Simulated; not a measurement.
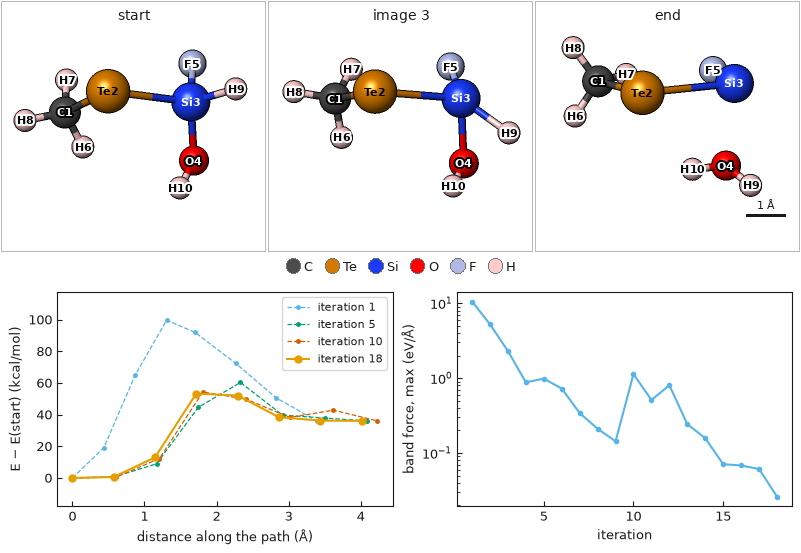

NEB run on CH$_{5}$FOSiTe. Images are numbered from 0 (start) to 7 (end). The plot follows the band through its iterations. Style: ball-and-stick. Shown face on.

Theory: RKS BLYP-D4/def2-SVP. Run with 6 movable images; no climbing image; force threshold 0.05 eV/Å; iteration limit 60; starting path through a guess of the saddle point.

Q: How did the profile develop, and is the result final?

A: The run is converged, with reservations. The band converged in 18 iterations. The largest component of the band force went from 11 to 0.026 eV/Å. No image climbed, so unless symmetry puts the highest image on the saddle point, the true maximum along this path can be higher. The first iteration put the highest image at 99.7 kcal/mol. Forward barrier 53.3 kcal/mol, backward barrier 17.3 kcal/mol, with image 3 at the top; the reaction energy is +36.0 kcal/mol.

Cost: 3.6 min on 2 threads of Arm Neoverse V2 (shared host), peak memory 0.15 GiB.
